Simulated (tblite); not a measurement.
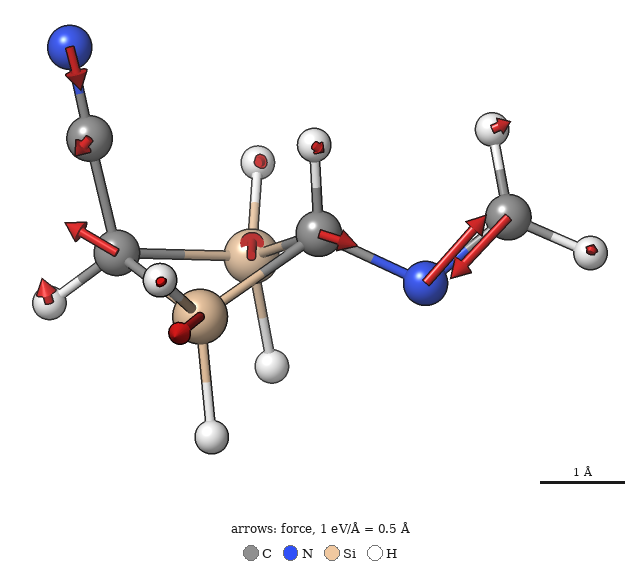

Starting geometry of C$_{4}$H$_{8}$N$_{2}$Si$_{2}$ with the computed forces as red arrows. The picture is a ball-and-stick view, seen from a free direction.

Method: tblite, GFN2-xTB geometry optimisation, gas phase. 

> Is this structure relaxed? If not, where do the atoms go?

It isn't relaxed: the largest force vector, on a Si atom, is 2.53 eV/Å. The final displacements have little in common with the starting forces (cosine between the two patterns 0.11). The largest move after the best rigid fit is that of an N atom, 2.41 Å. Largest moves by element: N 2.41 Å, H 1.65 Å, C 1.37 Å, Si 0.85 Å. Some distances before and after: C–Si 1.869 → 1.937 Å, C–Si 1.891 → 1.937 Å, C–C 1.453 → 1.412 Å, C–N 1.287 → 1.255 Å. Bond angles that change, for instance: N–C–Si 117.3° → 107.1°, C–C–H 116.4° → 108.6°, Si–C–H 110.8° → 118.0°. Among other motions, torsion angles change about C–Si by about 50°, C–Si by about 50°, C–Si by about 50°. Over 155 geometry steps the energy falls by 59.5 kJ/mol. The run took 2.2 s on 1 thread of Arm Neoverse N1, on a shared host.
